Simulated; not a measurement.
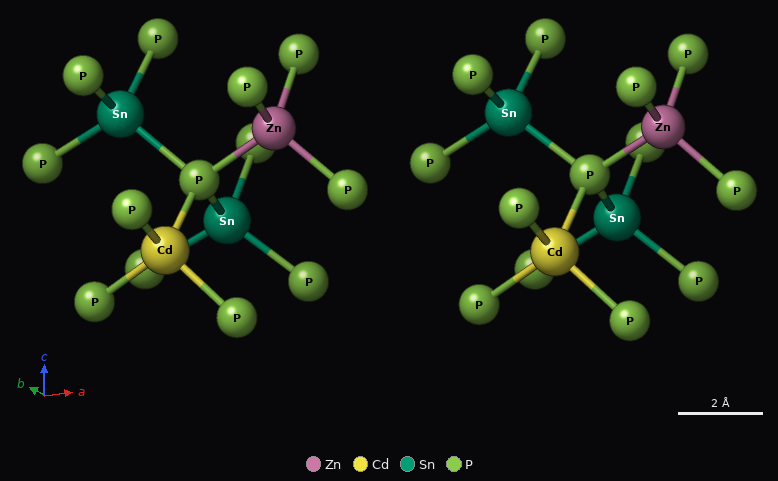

Two geometries of a defect cell of composition Zn15CdSn16P32 (cell charge −1), drawn at one scale. One is the start of a relaxation, the other its converged end. Style: ball-and-stick. Shown: the atoms within 4.2 Å of the atom that moves most (axes of the cell of the calculation (origin shifted)), slightly off an axis.

Level of theory: DFT, PBEsol, PAW, plane waves. Settings: plane-wave cutoff 420 eV; k-point mesh 1 × 1 × 1; mesh shifted by (0.25, 0.25, 0.25); collinear spin; atoms relaxed in a fixed cell; force threshold 0.03 eV/Å; at most 80 steps.

Q: Which geometry has the lower energy?

A: The right one is the relaxed one. Over 3 geometry steps the energy falls by 0.766 eV per cell of the calculation. The largest force component goes from 1.4 to 0.0063 eV/Å. A P atom moves most: 0.17 Å roughly along [1 1 1]. Largest moves by element: P 0.17 Å, Sn 0.09 Å, Zn 0.07 Å, Cd 0.04 Å. The lattice vectors keep their values. Near-neighbour distances that change, for instance: Cd–P 2.315 → 2.500 Å, Cd–P 2.342 → 2.503 Å, Cd–P 2.371 → 2.503 Å, Cd–P 2.408 → 2.507 Å. Bond angles that change, for instance: P–Zn–P 111.5° → 107.0°, Zn–P–Cd 115.9° → 111.6°, Zn–P–Sn 109.0° → 112.5°. Cost: 14 s on 1 × NVIDIA GB300 Max-Q with 8 threads of Arm Neoverse-V2, peak memory 2.2 GiB.

Limits of the set-up: the cell is charged, on a uniform background, and energies carry no finite-size correction.
